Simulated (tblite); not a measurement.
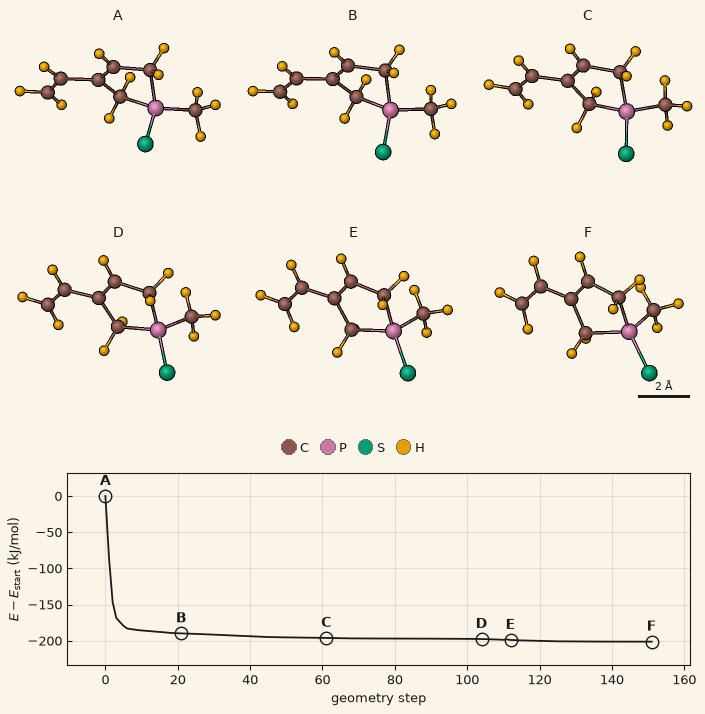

Frames of a relaxation of C₇H₁₁PS, marked on the history of the run. Style: ball-and-stick. Shown from a free direction.

Level of theory: GFN2-xTB geometry optimisation, gas phase in tblite 0.8.0. 

**Describe the path.**

An H atom moves most after the best rigid fit: 1.85 Å. Largest moves by element: H 1.85 Å, S 1.42 Å, C 0.99 Å, P 0.36 Å. Some distances before and after: P–S 1.718 → 1.937 Å, C–C 1.262 → 1.338 Å, C–H 1.141 → 1.080 Å, C–C 1.503 → 1.449 Å. Bond angles that change, for instance: C–P–C 114.2° → 104.1°, S–P–C 108.9° → 118.8°, C–P–S 111.8° → 118.6°. Among other motions, torsion angles change about C–P by about 20°. After 151 geometry steps the energy has fallen by 201.2 kJ/mol. From step 0 to 21: the S atom moves most (0.37 Å), energy −189.8 kJ/mol. From step 21 to 61: an H atom moves most (0.55 Å), energy −6.30 kJ/mol. From step 61 to 104: an H atom moves most (0.54 Å), energy −1.52 kJ/mol. From step 104 to 112: H atoms move most (0.33 Å), energy −1.36 kJ/mol. From step 112 to 151: an H atom moves most (0.43 Å), energy −2.27 kJ/mol.

Time and hardware: the GFN2-xTB geometry optimisation behind this (20 atoms in its input) took 2.2 s (wall time) on one thread of Arm Neoverse N1, with a peak memory of 0.18 GiB. The host was shared, so the time is rough.
